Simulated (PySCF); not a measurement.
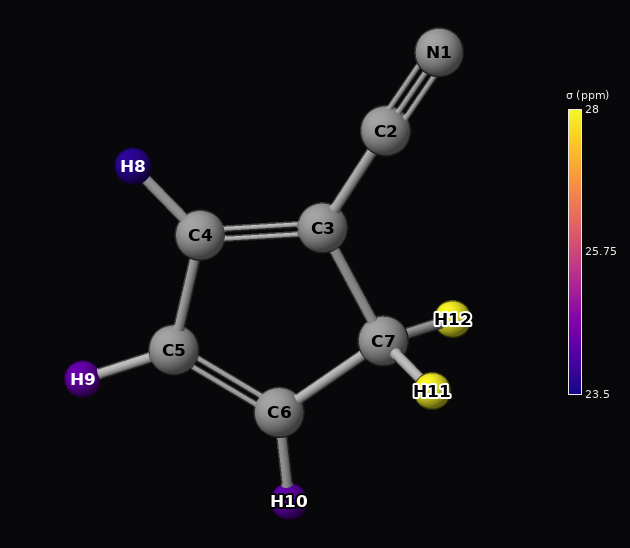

Atoms are coloured by their isotropic NMR shieldings (H only, the others grey). Computed geometry: PBE0-D3(BJ)/def2-SVP optimisation. No frequency run is at hand to confirm it as a minimum. Properties computed with GIAO PBE0/pcSseg-2 NMR shielding, non-relativistic, gas phase (PySCF 2.14.0).

Give the isotropic NMR shieldings of the H atoms atom by atom.

```csv
atom,σ (ppm)
H8,23.75
H9,24.34
H10,24.26
H11,27.88
H12,27.88
```

Time and hardware: the PBE0/pcSseg-2 NMR shielding run behind this (12 atoms in its input) took 35 s on one thread (processor not recorded).
